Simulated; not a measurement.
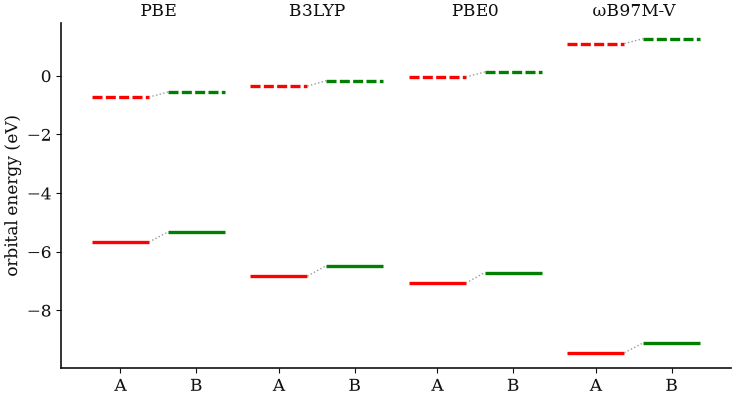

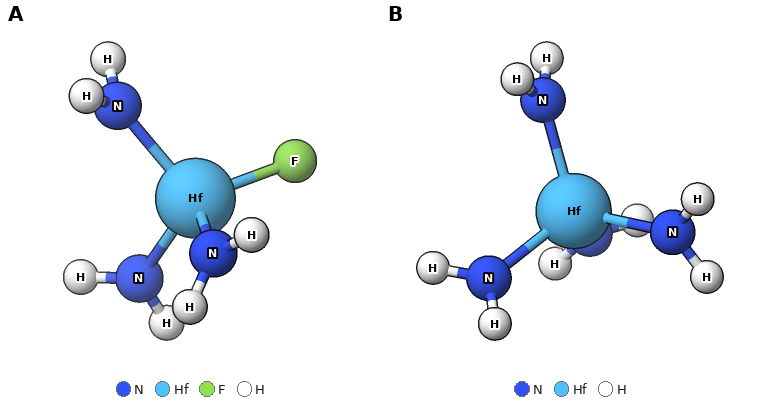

One change: A, HfN₃H₆F (SMILES [NH2][Hf]([NH2])([NH2])[F]), becomes B, HfN₄H₈ (SMILES [NH2][Hf]([NH2])([NH2])[NH2]). F on Hf is replaced by NH₂. HOMO (solid) and LUMO (dashed) computed in def2-TZVPP at PBE0-D4/def2-TZVP geometries, both minima by their frequencies, gas phase. Empty levels above zero depend strongly on the basis.

**What does the change do to HOMO and LUMO?**

PBE: the HOMO rises by 0.34 eV, the LUMO rises by 0.17 eV, and the separation goes from 4.95 to 4.77 eV. B3LYP: the HOMO rises by 0.36 eV, the LUMO rises by 0.18 eV, and the separation goes from 6.48 to 6.31 eV. PBE0: the HOMO rises by 0.36 eV, the LUMO rises by 0.17 eV, and the separation goes from 7.03 to 6.84 eV. ωB97M-V: the HOMO rises by 0.34 eV, the LUMO rises by 0.17 eV, and the separation goes from 10.55 to 10.38 eV.

**Do the functionals agree on the effect?**

They agree on the direction for both levels; the HOMO shift lies between 0.34 and 0.36 eV and the LUMO shift between 0.17 and 0.18 eV, while the separations themselves differ by up to 5.6 eV between functionals.

Known limits of this run: core potentials past krypton; spin-orbit coupling is left out, and with Hf it can shift these values.
